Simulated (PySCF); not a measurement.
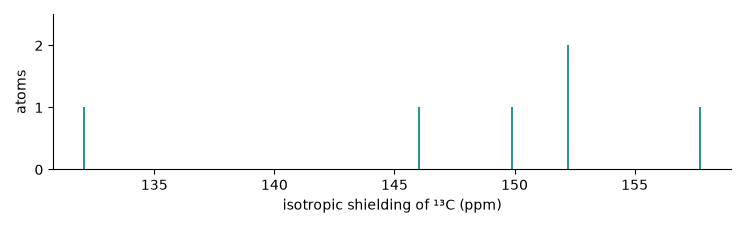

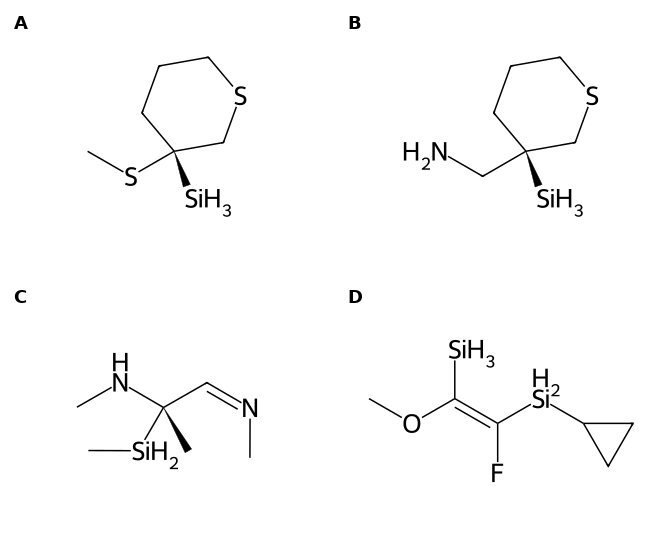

The sticks are computed shieldings of one of the molecules, for one fixed geometry (GFN2-xTB) with near-equal lines merged to their mean. Low shielding means a high chemical shift. Method: GIAO PBE0/pcSseg-1 NMR shielding, non-relativistic, gas phase (PySCF 2.14.0).

Match the spectrum to a structure.

Answer. B, `NC[C@]1([SiH3])CCCSC1`. Its 6 C atoms give lines at 132.1, 146.0, 149.9, 152.2 (2 atoms), 157.7 ppm.

The geometry is semi-empirical. Around Si such bond lengths and angles can be off by a tenth of an ångström or more and by several degrees, and values that hang on the shape move with them.

Time and hardware: 4 timed runs behind this (PBE0/pcSseg-1 NMR shielding; inputs of 23 to 25 atoms) needed 79 to 91 s of wall time each, on one thread of Arm Neoverse V1. The hosts were shared, so the times are rough.
